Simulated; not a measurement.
SiCl₂O: geometry relaxation

- system: SiCl₂O
- method: B3LYP/def2-SVP, RKS

Figures and captions count atoms from 1; the log counts them from 0 in places.

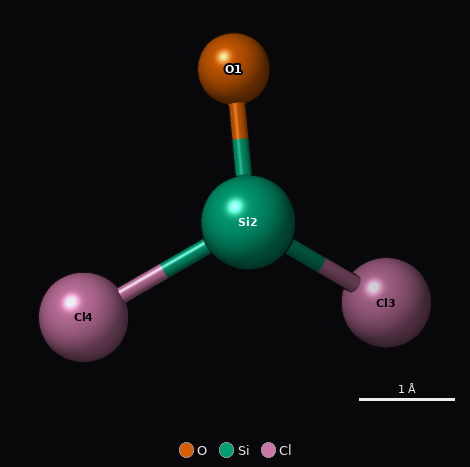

Figure 1. The input geometry (ball-and-stick view, seen at a tilt; atoms are numbered from 1 in the order of the input).

## Input file
```yaml
crystal:
  periodic: [false, false, false]
  atoms:
    - symbol: O
      position_ang: [0.092100, -0.719000, 1.517100]
    - symbol: Si
      position_ang: [0.084300, -0.040000, 0.014900]
    - symbol: Cl
      position_ang: [-0.523700, 1.894600, 0.060800]
    - symbol: Cl
      position_ang: [-1.112100, -1.056100, -1.269800]
basis:
  gaussian: {orbitals: def2-SVP}
relax: {}
hamiltonian: {xc: {name: B3LYP}}
```

Machine: 1 thread of AMD EPYC (Zen 5), 64 GiB of memory available, shared host.

Launch command:
```bash
dft run input.yaml --threads 1 --pin off --max-ram 3480MiB --events-out events.jsonl --progress --plain --runs-dir runs
```

## The program's output
```
The last accepted step is kept in runs//last_step.txt (removed where the run ends without a failure and the disk answers)
Functional definition: B3LYP
  name "B3LYP"
  parameter a0 = 0.2
  parameter ax = 0.72
  parameter ac = 0.81
  exchange = (1 - a0 - ax)*slater_x + ax*b88_x + a0*exact_x
  correlation = (1 - ac)*vwn_rpa_c + ac*lyp_c
657 factors; integrals over basis functions are off by at most 3.4e-4 eV
mean field evaluation 1: about -34950.5424 eV, gradient 6.6e1 eV
mean field evaluation 2: about -34820.1349 eV, gradient 2.0e2 eV
mean field evaluation 4: about -34959.5289 eV, gradient 1.7e1 eV
mean field evaluation 8: about -34960.2147 eV, gradient 2.7e-1 eV
mean field evaluation 16: about -34960.2128 eV, gradient 4.1e-5 eV
mean field -34960.21279224 eV, -1284.7641232314 hartree, gradient 2.3e-5 eV, S^2 0.000000; 0 other end points of the search recorded, 0 dependent functions left out
the calculation of the forces begins
reference -34960.21298403 eV, -1284.7641302797 hartree; 28, 28 occupied and 40, 40 virtual orbitals, 657 factors
relax step   1: F+E_penalty+E_count = -34960.21279224 eV  Δ(F+E_penalty+E_count) = +0.000e0 eV  max|allowed force component| = 5.185e0 eV/Å  Δτ_max = 0.0000 Å  (29 SCF iters, accepted)
these checks for a lower state are left out or cut short: starts, cluster_reference, orbital_swaps, neighbouring_geometries, increment
657 factors; integrals over basis functions are off by at most 2.7e-4 eV
mean field -34960.95052928 eV, -1284.7912345677 hartree, gradient 7.4e-5 eV, S^2 0.000000; 0 other end points of the search recorded, 0 dependent functions left out
the calculation of the forces begins
reference -34960.95072219 eV, -1284.7912416569 hartree; 28, 28 occupied and 40, 40 virtual orbitals, 657 factors
relax step   2: F+E_penalty+E_count = -34960.95052928 eV  Δ(F+E_penalty+E_count) = -7.377e-1 eV  max|allowed force component| = 3.949e0 eV/Å  Δτ_max = 0.1987 Å  (29 SCF iters, accepted)
these checks for a lower state are left out or cut short: starts, cluster_reference, orbital_swaps, neighbouring_geometries, increment
657 factors; integrals over basis functions are off by at most 2.2e-4 eV
mean field -34961.19779273 eV, -1284.8003213319 hartree, gradient 5.3e-5 eV, S^2 0.000000; 0 other end points of the search recorded, 0 dependent functions left out
the calculation of the forces begins
reference -34961.19798932 eV, -1284.8003285562 hartree; 28, 28 occupied and 40, 40 virtual orbitals, 657 factors
relax step   3: F+E_penalty+E_count = -34961.19779273 eV  Δ(F+E_penalty+E_count) = -2.473e-1 eV  max|allowed force component| = 2.967e0 eV/Å  Δτ_max = 0.1728 Å  (30 SCF iters, accepted)
these checks for a lower state are left out or cut short: starts, cluster_reference, orbital_swaps, neighbouring_geometries, increment
657 factors; integrals over basis functions are off by at most 2.0e-4 eV
mean field evaluation 32: about -34961.3741 eV, gradient 6.9e-2 eV
mean field -34961.37459727 eV, -1284.8068187787 hartree, gradient 2.0e-5 eV, S^2 0.000000; 0 other end points of the search recorded, 0 dependent functions left out
the calculation of the forces begins
reference -34961.37479113 eV, -1284.8068259031 hartree; 28, 28 occupied and 40, 40 virtual orbitals, 657 factors
relax step   4: F+E_penalty+E_count = -34961.37459727 eV  Δ(F+E_penalty+E_count) = -1.768e-1 eV  max|allowed force component| = 1.496e0 eV/Å  Δτ_max = 0.0622 Å  (28 SCF iters, accepted)
these checks for a lower state are left out or cut short: starts, cluster_reference, orbital_swaps, neighbouring_geometries, increment
657 factors; integrals over basis functions are off by at most 2.0e-4 eV
mean field -34961.42192627 eV, -1284.8085580874 hartree, gradient 7.5e-5 eV, S^2 0.000000; 0 other end points of the search recorded, 0 dependent functions left out
the calculation of the forces begins
reference -34961.42211942 eV, -1284.8085651855 hartree; 28, 28 occupied and 40, 40 virtual orbitals, 657 factors
relax step   5: F+E_penalty+E_count = -34961.42192627 eV  Δ(F+E_penalty+E_count) = -4.733e-2 eV  max|allowed force component| = 1.538e-1 eV/Å  Δτ_max = 0.0343 Å  (25 SCF iters, accepted)
these checks for a lower state are left out or cut short: starts, cluster_reference, orbital_swaps, neighbouring_geometries, increment
657 factors; integrals over basis functions are off by at most 2.0e-4 eV
mean field -34961.42242407 eV, -1284.8085763814 hartree, gradient 5.8e-5 eV, S^2 0.000000; 0 other end points of the search recorded, 0 dependent functions left out
the calculation of the forces begins
reference -34961.42261733 eV, -1284.8085834833 hartree; 28, 28 occupied and 40, 40 virtual orbitals, 657 factors
relax step   6: F+E_penalty+E_count = -34961.42242407 eV  Δ(F+E_penalty+E_count) = -4.978e-4 eV  max|allowed force component| = 2.067e-2 eV/Å  Δτ_max = 0.0059 Å  (24 SCF iters, accepted)
these checks for a lower state are left out or cut short: starts, cluster_reference, orbital_swaps, neighbouring_geometries, increment
657 factors; integrals over basis functions are off by at most 2.0e-4 eV
mean field -34961.42243756 eV, -1284.8085768772 hartree, gradient 3.3e-5 eV, S^2 0.000000; 0 other end points of the search recorded, 0 dependent functions left out
the calculation of the forces begins
reference -34961.42263080 eV, -1284.8085839786 hartree; 28, 28 occupied and 40, 40 virtual orbitals, 657 factors
relax step   7: F+E_penalty+E_count = -34961.42243756 eV  Δ(F+E_penalty+E_count) = -1.349e-5 eV  max|allowed force component| = 4.182e-3 eV/Å  Δτ_max = 0.0009 Å  (18 SCF iters, accepted)
657 factors; integrals over basis functions are off by at most 2.0e-4 eV
mean field evaluation 64: about -34961.4224 eV, gradient 1.1e-3 eV
```

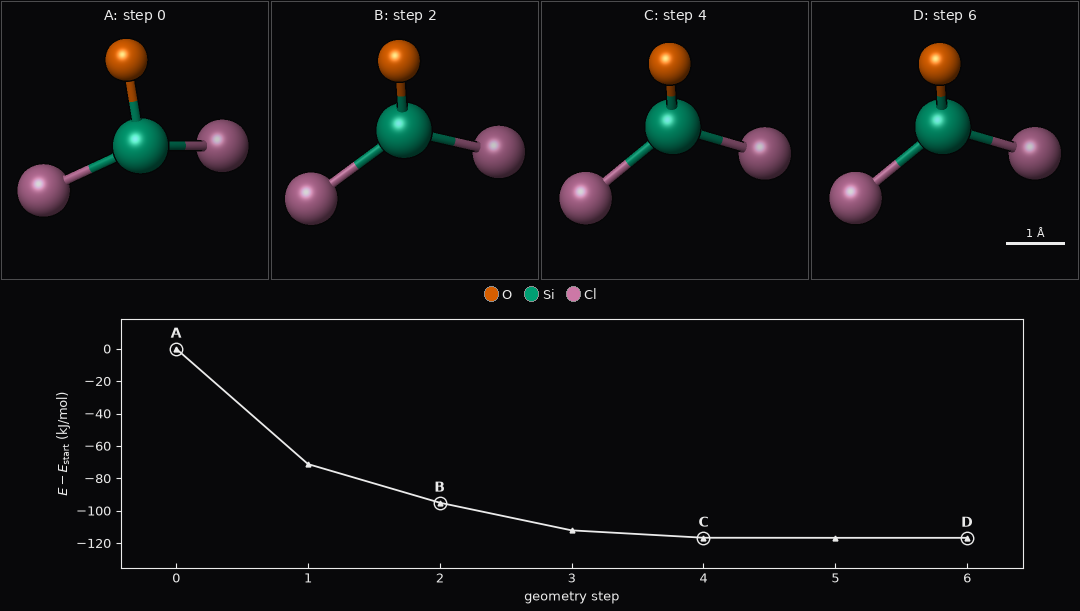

Figure 2. Frames of the relaxation (ball-and-stick view, seen at a tilt) above the curves, on which the letters mark them (the first geometry is step 0 here and step 1 in the log).

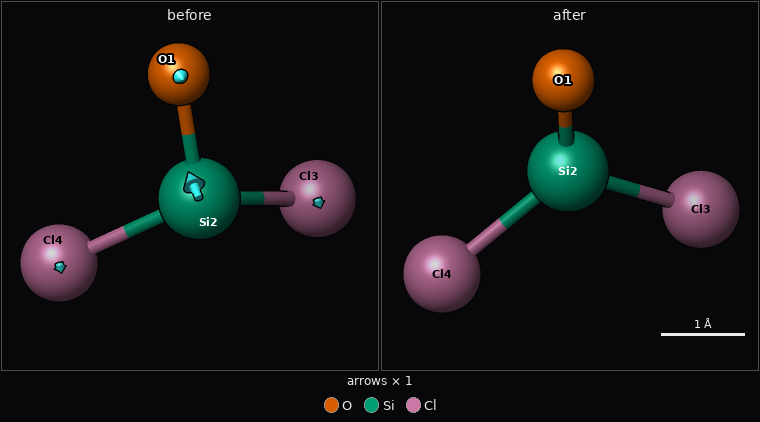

Figure 3. Before (left) and after (right) the relaxation, at one scale (ball-and-stick view, seen at a tilt). The teal arrows give the displacements, at true length. The atom that moves furthest after the best rigid fit is Si2 (0.44 Å). By element the largest moves are Si 0.44 Å, O 0.20 Å, Cl 0.14 Å. Distances before and after: O1–Si2 1.649 → 1.525 Å, Si2–Cl3 2.028 → 2.036 Å. Among the angles that change: O1–Si2–Cl3 111.9° → 125.8°. Over 6 geometry steps the energy falls by 116.7 kJ/mol. Largest force component: 5.2 eV/Å at the start, 0.0042 eV/Å at the end. (Atoms are counted from 1 in the order of the input.)

```
mean field -34961.42243756 eV, -1284.8085768772 hartree, gradient 3.3e-5 eV, S^2 0.000000; 1 other end points of the search recorded, 0 dependent functions left out
the calculation of the forces begins
reference -34961.42263080 eV, -1284.8085839786 hartree; 28, 28 occupied and 40, 40 virtual orbitals, 657 factors
Total energy: -34961.42263080 eV, -1284.8085839786 hartree
Atom 0 at     0.298872    -0.749319     1.492947 Å, force     0.000608    -0.000697     0.001274 eV/Å
Atom 1 at    -0.283022    -0.074957     0.254855 Å, force    -0.001985     0.002286    -0.004182 eV/Å
Atom 2 at    -0.442437     1.932145    -0.044872 Å, force     0.000622    -0.001130     0.001303 eV/Å
Atom 3 at    -1.032813    -1.028370    -1.379930 Å, force     0.000756    -0.000458     0.001606 eV/Å
Dipole moment:    -0.219992     0.254950    -0.468076 e Å
```

## Trajectory as extended XYZ (Å, eV, eV/Å), 7 frames, from step=1 to step=7
```
4
Properties=species:S:1:pos:R:3:forces:R:3 step=1 energy=-34960.21279
O     0.0921   -0.7190    1.5171    1.2085   1.4062  -3.6523
Si    0.0843   -0.0400    0.0149   -1.9523  -1.9485   5.1855
Cl   -0.5237    1.8946    0.0608    0.4595   0.7092  -0.5688
Cl   -1.1121   -1.0561   -1.2698    0.2843  -0.1669  -0.9644
4
Properties=species:S:1:pos:R:3:forces:R:3 step=2 energy=-34960.95053
O     0.1975   -0.7507    1.5408   -0.0235   1.5589  -3.4463
Si   -0.0890   -0.0491    0.1117   -0.7552  -1.6301   3.9486
Cl   -0.4800    1.9637    0.0226    0.3361  -0.2315  -0.3716
Cl   -1.0879   -1.0845   -1.3520    0.4426   0.3027  -0.1307
4
Properties=species:S:1:pos:R:3:forces:R:3 step=3 energy=-34961.19779
O     0.2800   -0.7687    1.5443   -0.9491   1.5275  -2.9673
Si   -0.2351   -0.0611    0.2031    0.3694  -1.1723   2.4353
Cl   -0.4432    2.0037   -0.0136    0.1303  -0.9775  -0.0948
Cl   -1.0610   -1.0944   -1.4107    0.4494   0.6223   0.6268
4
Properties=species:S:1:pos:R:3:forces:R:3 step=4 energy=-34961.37460
O     0.2940   -0.7644    1.5285   -0.5239   0.7792  -1.4963
Si   -0.2521   -0.0750    0.2412    0.1722  -0.5315   1.1023
Cl   -0.4527    1.9539   -0.0495    0.1096  -0.4562   0.0471
Cl   -1.0487   -1.0350   -1.3973    0.2422   0.2085   0.3469
4
Properties=species:S:1:pos:R:3:forces:R:3 step=5 energy=-34961.42193
O     0.3002   -0.7516    1.4974   -0.0704   0.0834  -0.1538
Si   -0.2819   -0.0758    0.2561    0.0371  -0.0471   0.0881
Cl   -0.4438    1.9330   -0.0480    0.0109  -0.0469   0.0199
Cl   -1.0339   -1.0262   -1.3825    0.0223   0.0106   0.0458
4
Properties=species:S:1:pos:R:3:forces:R:3 step=6 energy=-34961.42242
O     0.2987   -0.7490    1.4923   -0.0021   0.0020  -0.0035
Si   -0.2835   -0.0746    0.2542    0.0107  -0.0114   0.0207
Cl   -0.4421    1.9320   -0.0441   -0.0025   0.0137  -0.0046
Cl   -1.0325   -1.0290   -1.3793   -0.0061  -0.0042  -0.0126
4
Properties=species:S:1:pos:R:3:forces:R:3 step=7 energy=-34961.42244
O     0.2989   -0.7493    1.4929    0.0006  -0.0007   0.0013
Si   -0.2830   -0.0750    0.2549   -0.0020   0.0023  -0.0042
Cl   -0.4424    1.9321   -0.0449    0.0006  -0.0011   0.0013
Cl   -1.0328   -1.0284   -1.3799    0.0008  -0.0005   0.0016
```

## Key numbers

| quantity | value |
| --- | --- |
| outcome | converged |
| total energy | −1284.808584 hartree |
| basis functions | 68 |
| largest force | 0.005 eV/Å |
| SCF solution under orbital rotations | stable |
| dipole moment | 2.77 D |
| wall time | 7.8 s |
| peak memory | 0.15 GiB |
